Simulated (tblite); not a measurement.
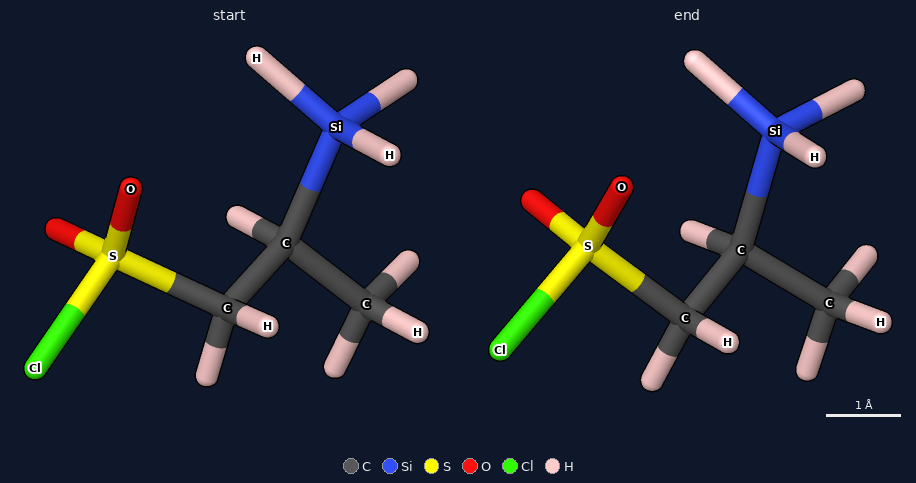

The structure of C$_{3}$H$_{9}$ClO$_{2}$SSi before (left) and after (right) a relaxation, at one scale.

The picture is a stick view, seen at a tilt.

Computed with GFN2-xTB geometry optimisation, gas phase (tblite 0.8.0). 

Question: Summarise the run.

Answer: An O atom moves most after the best rigid fit: 0.49 Å. By element the largest moves are O 0.49 Å, H 0.46 Å, Si 0.28 Å, Cl 0.27 Å, S 0.27 Å, C 0.16 Å. Some distances before and after: S–Si 3.602 → 3.080 Å, C–C 1.547 → 1.512 Å, H–Si 1.495 → 1.461 Å, O–S 1.452 → 1.425 Å. Among the angles between lasting bonds that change: C–C–S 114.1° → 105.2°, C–Si–H 108.5° → 103.6°, H–Si–H 111.2° → 115.7°. After 93 geometry steps the energy has fallen by 25.8 kJ/mol.

Time and hardware: the GFN2-xTB geometry optimisation behind this (17 atoms in its input) needed 0.84 s of wall time on one thread of Arm Neoverse V1, with a peak memory of 0.18 GiB. The host was shared with other jobs, which can slow a run.
